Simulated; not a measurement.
# Band structure of honeycomb AlN 6 layers in an electric field

Honeycomb AlN 6 layers, a = 3.252 Å in the plane. Calculated with the PBE functional (a plane-wave cutoff of 420 eV and 18 × 18 × 1 k-points). The field stands at right angles to the layer. Each panel has its zero at its own valence-band top.

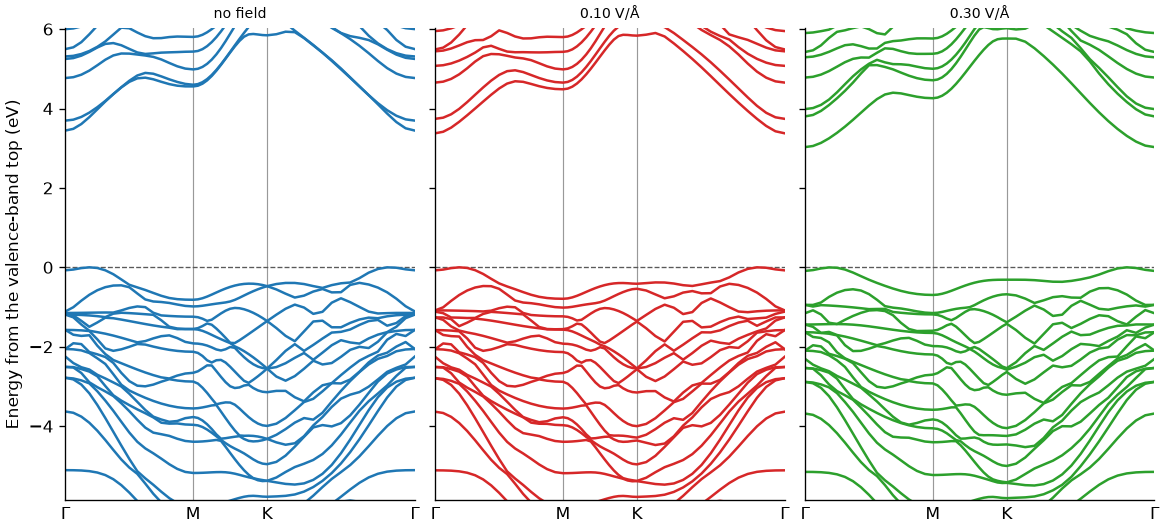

| field | gap on the path (eV) | smallest vertical gap (eV) | valence top | conduction bottom |
| --- | --- | --- | --- | --- |
| no field | 3.44 | 3.52 | between Γ and M (about 19 % of the way from Γ) | Γ |
| 0.10 V/Å | 3.38 | 3.45 | between Γ and M (about 19 % of the way from Γ) | Γ |
| 0.30 V/Å | 3.03 | 3.12 | between Γ and K (about 19 % of the way from Γ) | Γ |

The gap on this path is largest with no field, 3.44 eV, and smallest with 0.30 V/Å, 3.03 eV. Gaps from PBE tend to fall short of measured ones, often by a third or more.

Measured cost of the runs behind these results (PBE-D3(BJ), AlN, 12 atoms, k-mesh 18×18×1, cutoff 420 eV), all on 2 threads of Arm Neoverse V2, shared host:

| run | runs | wall time |
| --- | --- | --- |
| SCF, bands and DOS | 1 | 35 s |
| SCF and bands | 2 | 40 s each |
